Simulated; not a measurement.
# Stack of 1T-HfTe2 under H-GaAs-Cl chair, unshifted in a perpendicular field

What dipole does a perpendicular field induce in the stack of 1T-HfTe2 under H-GaAs-Cl chair, unshifted? A positive field points along +c.

Calculated with an electronic-structure code; plane-wave DFT, PBEsol-D3(BJ), built-in PAW.

### 1. The structure

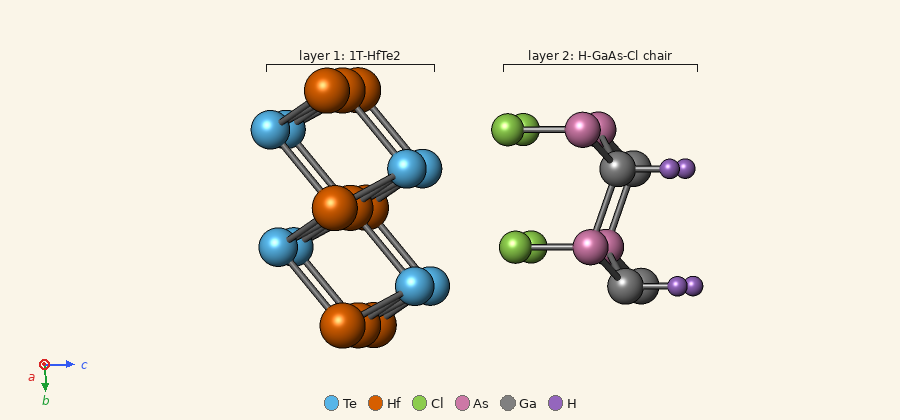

The starting structure, seen from the side, with the c axis across the page (tellurium blue, hafnium orange, chlorine green, arsenic pink, gallium grey, hydrogen purple). 2×2×1 cells are drawn. Some periodic images of atoms are drawn too.

The cell holds 7 atoms: 2 Te, 1 Hf, 1 Cl, 1 As, 1 Ga and 1 H. Its edges and angles: a = 3.973 Å, b = 3.973 Å, c = 54.036 Å, α = 90.0°, β = 90.0°, γ = 120.0°. Regions: layer 1: 1T-HfTe2, 3 atoms (2 Te and 1 Hf); layer 2: H-GaAs-Cl chair, 4 atoms (1 Cl, 1 As, 1 Ga and 1 H). Vacuum lies along c.

### 2. Relaxing the slab

The starting cell is a guess, so the in-plane lattice and the atoms are relaxed first, with the slab cut off from its images along the normal.

File input.yaml:

```yaml
crystal:
  lattice:
    - [3.97325, 0.0, 0.0]
    - [-1.986625, 3.4409354356, 0.0]
    - [0.0, 0.0, 54.0364806622]
  atoms:
    - { symbol: Te, position: [0.6666666667, 0.3333333333, 0.3932528495] }
    - { symbol: Hf, position: [0.0, 0.0, 0.428350873] }
    - { symbol: Te, position: [0.3333333333, 0.6666666667, 0.4634488964] }
    - { symbol: Cl, position: [0.6666666667, 0.3333333333, 0.5226681491] }
    - { symbol: As, position: [0.6666666667, 0.3333333333, 0.5635664454] }
    - { symbol: Ga, position: [0.3333333333, 0.6666666667, 0.5784329453] }
    - { symbol: H, position: [0.3333333333, 0.6666666667, 0.6067471505] }
  periodic: [true, true, false]
kpoints:
  mp_grid: { grid: [12, 12, 1] }
hamiltonian:
  xc: pbesol
  dispersion: d3bj
scf:
  occupations: { method: fermi_dirac, width: 0.05 }
  convergence: { dr2_threshold: 1.0e-09 }
relax:
  f_tol: 0.004
  max_steps: 90
  cell: {}
output:
  write_potential: true
  write_density: true
  volumetric_format: npy
```

Started as:

```sh
dft run input.yaml --threads 4 --pin off --max-ram 6144MiB --backend cpu --events-out ev --progress --plain --runs-dir out
```

Numbers of over 12 decimals in the logs are rounded to 6 here.

What it wrote:

```text
Warning: relax.cell: scf.convergence.dr2_threshold = 1e-9 eV is looser than the 1.50920615905e-10 eV advised for a relaxation that steers and ends on the stress (1e-10 eV for each atom of the cell: 7, times the square of relax.cell.stress_2d_tol = 0.05 N/m over 21.5 Å (the atoms' height at the walk's start and 5 Å past either face), 2.322e-2 GPa, over a crystal's default 0.05). What an SCF threshold leaves in a stress goes as its square root, and in the free energy as the threshold itself, and one threshold admits the most on a small cell: [figures from the program's tests cut] Set scf.convergence.dr2_threshold to 1.50920615905e-10 eV or tighter. [rest of the remark cut]
Engine: dft, x86_64-unknown-linux-gnu
Pseudopotentials: kind: paw
Pseudopotential: Te, paw, valence charge 16, recommended cutoff 420 eV (normal), Te.paw
Pseudopotential: Hf, paw, valence charge 26, recommended cutoff 420 eV (normal), Hf.paw
Pseudopotential: Cl, paw, valence charge 7, recommended cutoff 420 eV (normal), Cl.paw
Pseudopotential: As, paw, valence charge 15, recommended cutoff 420 eV (normal), As.paw
Pseudopotential: Ga, paw, valence charge 13, recommended cutoff 420 eV (normal), Ga.paw
Pseudopotential: H, paw, valence charge 1, recommended cutoff 420 eV (normal), H.paw
Functional definition: PBEsol
  exchange = pbesol_x
  correlation = pbesol_c
Crystal: 7 atoms, lattice volume = 738.770 Å³
Basis set: ecut = 420 eV, 14593 PW (Γ), exchange–correlation on 54×54×750 points (8 copies of the dense FFT grid, shifted against one another)
Bands: 57, of which v1, the nominal top of the filled ones, is band 47 counted from 1 (46 counted from 0)
Symmetry: 6 space group operations
Space group: P3m1 (ITA 156), of the structure as read, at distance tolerance 9.0e-5 Å
k-points: 19 of 144 (time reversal used)
Non-local potential: Te, projectors of the file, l = 0: 2, l = 1: 2, l = 2: 2, l = 3: 2
Non-local potential: Hf, projectors of the file, l = 0: 3, l = 1: 2, l = 2: 2, l = 3: 3
Non-local potential: Cl, projectors of the file, l = 0: 2, l = 1: 2, l = 2: 2
Non-local potential: As, projectors of the file, l = 0: 2, l = 1: 2, l = 2: 3, l = 3: 1
Non-local potential: Ga, projectors of the file, l = 0: 2, l = 1: 2, l = 2: 3, l = 3: 1
Non-local potential: H, projectors of the file, l = 0: 2, l = 1: 1
PAW form: soft (Blöchl's): semilocal exchange-correlation on the pseudo side does not see the compensation charge
PAW frozen core: Te, regenerated for the run's functional, and the local potential with it (the file was generated under x = pbe(κ = 0.804, μ = 0.219515), c = pbe(β = 0.066725))
PAW frozen core: Hf, regenerated for the run's functional, and the local potential with it (the file was generated under x = pbe(κ = 0.804, μ = 0.219515), c = pbe(β = 0.066725))
PAW frozen core: Cl, regenerated for the run's functional, and the local potential with it (the file was generated under x = pbe(κ = 0.804, μ = 0.219515), c = pbe(β = 0.066725))
PAW frozen core: As, regenerated for the run's functional, and the local potential with it (the file was generated under x = pbe(κ = 0.804, μ = 0.219515), c = pbe(β = 0.066725))
PAW frozen core: Ga, regenerated for the run's functional, and the local potential with it (the file was generated under x = pbe(κ = 0.804, μ = 0.219515), c = pbe(β = 0.066725))
PAW one-centre angular grid: Te, 590 points (default); XC on 64 Gauss nodes
PAW one-centre angular grid: Hf, 590 points (default); XC on 64 Gauss nodes
PAW one-centre angular grid: Cl, 110 points (default); XC on 64 Gauss nodes
PAW one-centre angular grid: As, 590 points (default); XC on 64 Gauss nodes
PAW one-centre angular grid: Ga, 590 points (default); XC on 64 Gauss nodes
PAW one-centre angular grid: H, 110 points (default); XC on 64 Gauss nodes
Initial density: superposition of atomic densities (neutral atoms: chi_scale 0, normalization atom), corrected by the library's trained network
Initial wavefunctions: pseudopotential atomic-orbital guess
Functional: x = pbesol(κ = 0.804, μ = 0.123457), c = pbesol(β = 0.046)
SCF iter   1: F=—  HF=-39037.907200 eV  |F-HF|=—  |Δ(HF+E_count)|=         —  Δρ=2.25e-3  dr2=1.18e-1  ethr=1.77e-3  ⟨swp⟩=13.1  Hψ=5757  notcnv=0  defer=22
preconditioner: auto → LDOS  [insulator: Δε(μ)=0.142 eV  Ē_g=12.004 eV  σ=0.050 eV  W_gap=0.58  n_scr=98 (ndim 8)  ℏωp=10.2 eV  f_vac=0.738  D(μ)=0.76/eV (n_scr^D=6)  ε∞_Penn≈1.7  β→1.0]
SCF iter   2: F=—  HF=-39038.155153 eV  |F-HF|=—  |Δ(HF+E_count)|=   2.48e-1  Δρ=4.34e-3  dr2=9.22e0  ethr=1.25e-4  ⟨swp⟩=5.9  Hψ=2674  notcnv=0  defer=64
SCF iter   3: F=—  HF=-39037.895952 eV  |F-HF|=—  |Δ(HF+E_count)|=   2.59e-1  Δρ=8.93e-4  dr2=4.56e-2  ethr=1.25e-4  ⟨swp⟩=5.0  Hψ=2252  notcnv=0  defer=44
SCF iter   4: F=—  HF=-39037.903682 eV  |F-HF|=—  |Δ(HF+E_count)|=   7.73e-3  Δρ=1.18e-3  dr2=1.16e-1  ethr=4.85e-5  ⟨swp⟩=3.8  Hψ=2283  notcnv=0  defer=52  recentre
SCF iter   5: F=—  HF=-39037.889681 eV  |F-HF|=—  |Δ(HF+E_count)|=   1.40e-2  Δρ=3.03e-4  dr2=2.49e-2  ethr=4.85e-5  ⟨swp⟩=3.2  Hψ=1798  notcnv=0  defer=52
SCF iter   6: F=—  HF=-39037.888017 eV  |F-HF|=—  |Δ(HF+E_count)|=   1.66e-3  Δρ=1.93e-4  dr2=1.86e-2  ethr=2.65e-5  ⟨swp⟩=1.6  Hψ=1231  notcnv=0  defer=47
SCF iter   7: F=—  HF=-39037.884765 eV  |F-HF|=—  |Δ(HF+E_count)|=   3.25e-3  Δρ=1.23e-4  dr2=3.96e-3  ethr=1.98e-5  ⟨swp⟩=2.5  Hψ=1374  notcnv=0  defer=43
SCF iter   8: F=—  HF=-39037.883933 eV  |F-HF|=—  |Δ(HF+E_count)|=   8.32e-4  Δρ=6.95e-5  dr2=2.30e-4  ethr=4.22e-6  ⟨swp⟩=3.1  Hψ=1647  notcnv=0  defer=42
SCF iter   9: F=—  HF=-39037.883946 eV  |F-HF|=—  |Δ(HF+E_count)|=   1.30e-5  Δρ=3.02e-5  dr2=2.03e-4  ethr=2.45e-7  ⟨swp⟩=2.9  Hψ=1655  notcnv=0  defer=42
SCF iter  10: F=—  HF=-39037.883901 eV  |F-HF|=—  |Δ(HF+E_count)|=   4.42e-5  Δρ=7.29e-6  dr2=4.09e-6  ethr=2.16e-7  ⟨swp⟩=2.6  Hψ=1340  notcnv=0  defer=42
SCF iter  11: F=—  HF=-39037.883856 eV  |F-HF|=—  |Δ(HF+E_count)|=   4.52e-5  Δρ=3.06e-6  dr2=1.67e-7  ethr=4.35e-9  ⟨swp⟩=3.1  Hψ=1753  notcnv=0  defer=42
SCF iter  12: F=—  HF=-39037.883856 eV  |F-HF|=—  |Δ(HF+E_count)|=   7.65e-8  Δρ=9.84e-7  dr2=8.95e-9  ethr=1.78e-10  ⟨swp⟩=3.3  Hψ=2045  notcnv=0  defer=42
SCF iter  13: F=-39037.883856 eV  HF=-39037.883856 eV  |F-HF|=1.33e-8  |Δ(HF+E_count)|=   3.16e-8  Δρ=3.66e-7  dr2=9.08e-10  ethr=1.06e-12  ⟨swp⟩=10.4  Hψ=9316  notcnv=0
SCF 1 converged in 13 iterations: F = -39037.883856 eV  dr2 = 9.08e-10
  greatest PAW one-centre occupation: 0.999 electrons in one spin orbital (limit 2), on the As atom at site 4 (counted from 0), in its partial waves of l = 2
[...]
relax step   5: F+E_penalty+E_count = -39038.20829978 eV  Δ(F+E_penalty+E_count) = -1.438e-3 eV  max|allowed force component| = 3.058e-2 eV/Å  Δτ_max = 0.0576 Å  P = +0.015 N/m  Ω = 713.992 Å³  energy of the carried Pulay correction = +1.262e-3 eV  fix = [c, alpha, beta]  reactions: c +0.000 N/m  (10 SCF iters, accepted)
[...]
relax step   6: F+E_penalty+E_count = -39038.20872642 eV  Δ(F+E_penalty+E_count) = -4.266e-4 eV  max|allowed force component| = 8.642e-3 eV/Å  Δτ_max = 0.0168 Å  P = -0.004 N/m  Ω = 713.998 Å³  energy of the carried Pulay correction = +1.262e-3 eV  fix = [c, alpha, beta]  reactions: c -0.000 N/m  (9 SCF iters, accepted)
[...]
relax step   7: F+E_penalty+E_count = -39038.20873106 eV  Δ(F+E_penalty+E_count) = -4.635e-6 eV  max|allowed force component| = 3.768e-3 eV/Å  Δτ_max = 0.0054 Å  P = -0.003 N/m  Ω = 714.338 Å³  energy of the carried Pulay correction = +1.245e-3 eV  fix = [c, alpha, beta]  reactions: c -0.000 N/m  (8 SCF iters, accepted)
Initial wavefunctions: pseudopotential atomic-orbital guess (no wavefunctions were taken with the density)
iter 1 solved again at ethr=6.09e-7 eV; its pass at ethr=3.10e-3 eV (dr2=5.72e-4 eV) is discarded
SCF iter   1: F=—  HF=-39038.207535 eV  |F-HF|=—  |Δ(HF+E_count)|=         —  Δρ=1.94e-5  dr2=4.34e-7  ethr=6.09e-7  ⟨swp⟩=5.5  Hψ=10297  notcnv=0
eigensolver tolerance schedule: the retry pair's looser diagonalisation over-reported the residual by 1316.44 of it (diagonalisation noise at 0.35 of the residual, at the tolerance the schedule requests for it); recorded, not acted on — ethr = c·dr2/N_el stays at c = 1.0e-1
SCF iter   2: F=—  HF=-39038.207497 eV  |F-HF|=—  |Δ(HF+E_count)|=   3.80e-5  Δρ=1.18e-5  dr2=8.11e-7  ethr=4.62e-10  ⟨swp⟩=4.6  Hψ=3229  notcnv=0
SCF iter   3: F=—  HF=-39038.207496 eV  |F-HF|=—  |Δ(HF+E_count)|=   1.16e-6  Δρ=5.79e-6  dr2=5.43e-7  ethr=4.62e-10  ⟨swp⟩=3.1  Hψ=2341  notcnv=0
SCF iter   4: F=—  HF=-39038.207496 eV  |F-HF|=—  |Δ(HF+E_count)|=   1.27e-7  Δρ=2.80e-6  dr2=3.84e-7  ethr=4.62e-10  ⟨swp⟩=2.7  Hψ=2128  notcnv=0
SCF iter   5: F=—  HF=-39038.207495 eV  |F-HF|=—  |Δ(HF+E_count)|=   6.80e-8  Δρ=5.82e-7  dr2=4.22e-9  ethr=4.09e-10  ⟨swp⟩=2.7  Hψ=1619  notcnv=0
iter 6 met the thresholds in force, and the SCF goes on: an eigenvalue changes by 2.36 meV, over its tolerance of 1.10 meV (output.eigenvalues, Limitations)
SCF iter   6: F=-39038.207495 eV  HF=-39038.207495 eV  |F-HF|=3.61e-9  |Δ(HF+E_count)|=   1.13e-9  Δρ=1.91e-7  dr2=1.97e-10  ethr=1.06e-12  ⟨swp⟩=15.3  Hψ=10010  notcnv=0
iter 7 met the thresholds in force, and the SCF goes on: an eigenvalue changes by 1.36 meV, over its tolerance of 1.02 meV (output.eigenvalues, Limitations)
SCF iter   7: F=-39038.207495 eV  HF=-39038.207495 eV  |F-HF|=1.73e-9  |Δ(HF+E_count)|=   1.82e-9  Δρ=6.29e-8  dr2=2.52e-11  ethr=1.00e-12  ⟨swp⟩=8.2  Hψ=6441  notcnv=0
Mixer restart at iter 7: flushing history
SCF iter   8: F=-39038.207495 eV  HF=-39038.207495 eV  |F-HF|=2.40e-10  |Δ(HF+E_count)|=   1.49e-9  Δρ=8.05e-8  dr2=3.41e-10  ethr=1.00e-12  ⟨swp⟩=9.2  Hψ=6991  notcnv=0
SCF 8 converged in 8 iterations: F = -39038.207495 eV  dr2 = 3.41e-10
relax step   8: F+E_penalty+E_count = -39038.20749550 eV  Δ(F+E_penalty+E_count) = +1.236e-3 eV  max|allowed force component| = 3.445e-3 eV/Å  Δτ_max = 0.0000 Å  P = -0.006 N/m  Ω = 714.338 Å³  fix = [c, alpha, beta]  reactions: c -0.000 N/m  stress off target by 5.93e-3 N/m on what of the cell is left free  SCF on the basis re-selected at this cell (its energy is not comparable with the rows above)  (8 SCF iters)
basis re-selected at this cell: Δ(F+E_penalty+E_count) = +1.236e-3 eV, ΔP = -0.003 N/m vs the last step (what re-selecting the basis moved, of the pressure what is left beyond the Pulay correction that the steps carried, after the strain that the cell walked since its last selection, with what the two solves' SCF thresholds leave and, on support functions, any second-order correction that the steps lacked; it is no m [...]
WARN: The output density's exchange-correlation potential varies sharply where the density is thin. Do not read a vacuum level from v_tot or v_xc, or from such a field of the output density. On a cell that repeats whose density bears no net charge and no dipole along the vacuum's axis use v_es (v_loc + v_h of the components); under efield.dipole_correction with no amplitude use v_es + v_field, which holds any externa [...]
SCF converged after 8 iterations
an eigenvalue changed by more than its tolerance at an iteration that met the thresholds in force, so the SCF went on 2 times, its first undamped step at iteration 7: the last check found none over its tolerance
Free energy (F): -39038.207495 eV
Harris-Foulkes:  -39038.207495 eV  (|F-HF|=2.40e-10)
Internal energy: -39038.199527 eV  (E = F + TS)
E sigma→0 (E₀):  -39038.203511 eV
Entropy (-TS):   -0.007968 eV (-1.138 meV/atom)
Fermi energy:    -4.499751 eV
--- Per-component energies (eV) ---
  E_band       = -2348.449916
  E_kinetic    = 1177.398130
  E_local      = -590126.133009  (includes V_loc(G=0)·N_el)
  E_nonlocal   = -2066.003272
  E_hartree    = 294462.615554
  E_xc         = -805.560389
  E_vxc        = -743.323440  (∫ρ·V_xc dr)
  E_paw        = -20360.003000  (= ΣΔE_a)
  E_vpaw       = 484.390229  (= ΣTr[D̂ρ^β])
  E_aug_tail   = -0.001593  (compensation charges beyond the density's cutoff)
  E_ewald      = 278677.152281
  E_disp       = -1.572791  (pairwise vdW)
  E_core_change = 3.908561  (= ΣΔE_core)
  E_smearing   = -0.007968  (= −TS)
  E_closure    = -0.000000  (closes the sum)
  Σ components = -39038.207495   (vs F -39038.207495, Δ=0.00e0)
--- Forces (eV/Å), atoms counted from 1 ---
  atom   1  Te     0.00000000     0.00000000    -0.00026933
  atom   2  Hf     0.00000000     0.00000000     0.00022458
  atom   3  Te     0.00000000     0.00000000    -0.00002456
  atom   4  Cl    -0.00000000     0.00000000    -0.00050450
  atom   5  As    -0.00000000     0.00000000    -0.00263189
  atom   6  Ga     0.00000000     0.00000000     0.00344519
  atom   7  H      0.00000000     0.00000000    -0.00024068
  max |Σ_I F_I| component: 1.19e-6 eV/Å
--- 2D stress c σ (N/m, compression-positive) ---
       -0.005931       0.000000      -0.000000
        0.000000      -0.005931      -0.000000
       -0.000000      -0.000000      -0.000000
  P = ½ c Tr σ = -0.0059 N/m
--- Band table (eV; the first three rows and the last of 19) ---
  k-point 0: bands = [... 43 lower, -5.5772, -5.5772, -4.0339, -4.0339, -3.8466, -3.5444, -3.5444, -3.5185, ... 6 higher]
  k-point 1: bands = [... 43 lower, -5.7031, -5.6098, -4.8840, -4.4532, -3.6164, -3.3159, -3.1256, -3.0948, ... 6 higher]
  k-point 2: bands = [... 43 lower, -6.0998, -5.9942, -5.4283, -4.9564, -3.8152, -3.1671, -2.6428, -2.6015, ... 6 higher]
  k-point 18: bands = [... 43 lower, -7.5730, -7.0242, -6.6997, -6.5102, -3.4220, -2.8892, -2.3687, -2.2436, ... 6 higher]
  the weakly bound empty levels are not read free of the cell's end (no_gap_told)
--- Relaxed structure (7 steps of the walk, 7 accepted, 1 SCFs on fresh bases) ---
  F+E_penalty+E_count = -39038.20749550 eV   max|allowed force component| = 3.445e-3 eV/Å   (the final SCF, on the basis selected at the relaxed cell)
  cell:  # Å, volume = 714.3379 Å³
    - [3.906996, 0, 0]
    - [-1.953498, 3.383558, 0]
    - [0, 0, 54.0364806622]
  atoms:
    - { symbol: Te, position: [0.666667, 0.333333, 0.401687] }
    - { symbol: Hf, position: [0, 0, 0.434299] }
    - { symbol: Te, position: [0.333333, 0.666667, 0.466820] }
    - { symbol: Cl, position: [0.666667, 0.333333, 0.518563] }
    - { symbol: As, position: [0.666667, 0.333333, 0.558685] }
    - { symbol: Ga, position: [0.333333, 0.666667, 0.573782] }
    - { symbol: H, position: [0.333333, 0.666667, 0.602632] }
```

Run time: 4.3 min. Hardware: 4 threads of Intel Xeon Platinum 8259CL at 2.50GHz (Skylake/Cascade Lake), shared host; peak memory 1.8 GiB.

Step by step:

| step | energy less that of the first step (eV) | largest force component (eV/Å) | volume (Å³) |
| --- | --- | --- | --- |
| 1 | 0.0000 | 1.3559 | 738.77 |
| 2 | -0.2473 | 0.3208 | 729.88 |
| 3 | -0.3046 | 0.0872 | 719.40 |
| 4 | -0.3230 | 0.0923 | 711.07 |
| 5 | -0.3244 | 0.0306 | 713.99 |
| 6 | -0.3249 | 0.0086 | 714.00 |
| 7 | -0.3249 | 0.0038 | 714.34 |
| 8* | -0.3236 | 0.0034 | 714.34 |

Relaxation steps marked * repeat the geometry before them on a plane-wave basis chosen anew for their cell, so energy and pressure can jump there.

Forces are held to the 6 operations that the run works with; a distortion that breaks them can't arise in this run.

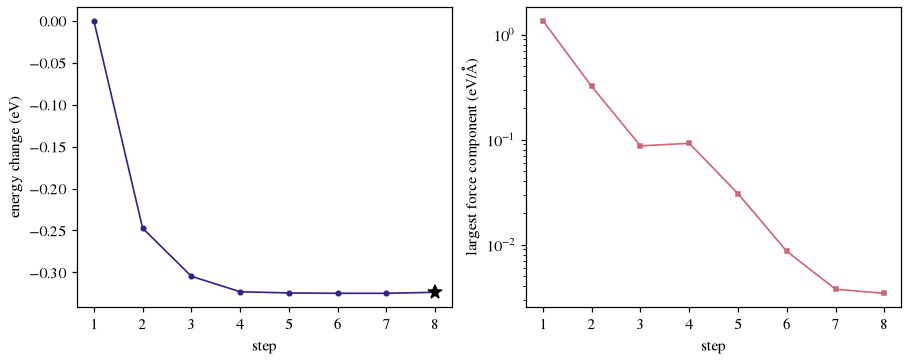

Energy and largest force along the relaxation. Stars mark steps on a basis chosen anew.

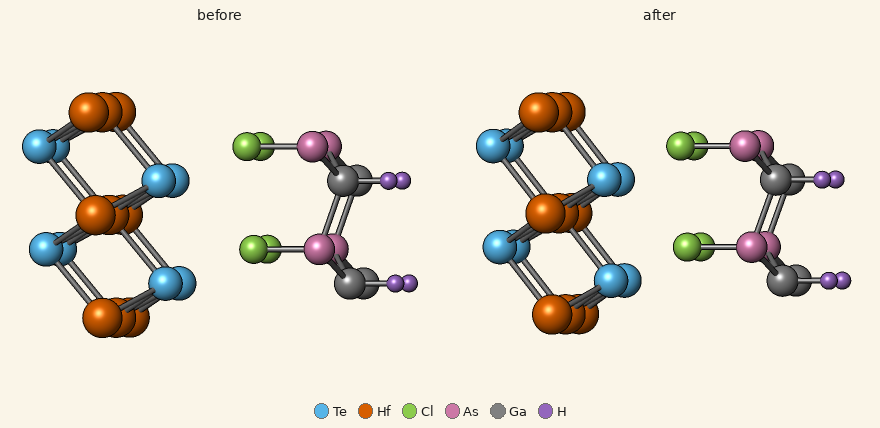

Before and after, at one scale.

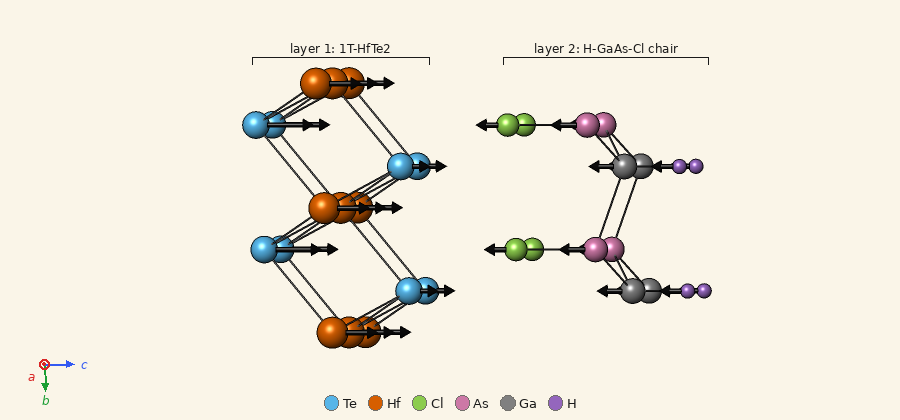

Displacements in the relaxation, exaggerated, measured against the changing cell; the longest in the cell stands for 0.46 Å. 2×2×1 cells are drawn. Some periodic images of atoms are drawn too.

| cell as run | before | after | change |
| --- | --- | --- | --- |
| a (Å) | 3.973 | 3.907 | -1.7 % |
| b (Å) | 3.973 | 3.907 | -1.7 % |

The atoms that moved most (Å, along periodic axes as changes of fractional coordinates times the final cell, across vacuum about the mean position):

| atom | dx | dy | dz | length |
| --- | --- | --- | --- | --- |
| Te1 | 0.000 | 0.000 | 0.456 | 0.456 |
| Hf2 | 0.000 | 0.000 | 0.321 | 0.321 |
| As5 | 0.000 | 0.000 | -0.264 | 0.264 |
| Ga6 | 0.000 | 0.000 | -0.251 | 0.251 |
| H7 | 0.000 | 0.000 | -0.222 | 0.222 |
| Cl4 | 0.000 | 0.000 | -0.222 | 0.222 |
| Te3 | 0.000 | 0.000 | 0.182 | 0.182 |

This step gave:

```
energy at zero smearing : -39038.2035 eV
```

The lattice constant a goes from 3.973 to 3.907 Å.

[end of part 1 of 3]

[Logs are printed without paths, hosts, clocks, repeated set-up lines and the standing remarks that a program may print on its own settings, such as how far it seeks lower states.]

[Hosts, paths, dates, database ids (printed as entryN), source tags and the programs' standing remarks are cut or masked in the printed files.]

[Maps of the electrostatic potential energy from the program leave out the sawtooth potential of an applied field or a dipole correction, so their vacuum need not be flat; planar profiles and work functions include it.]
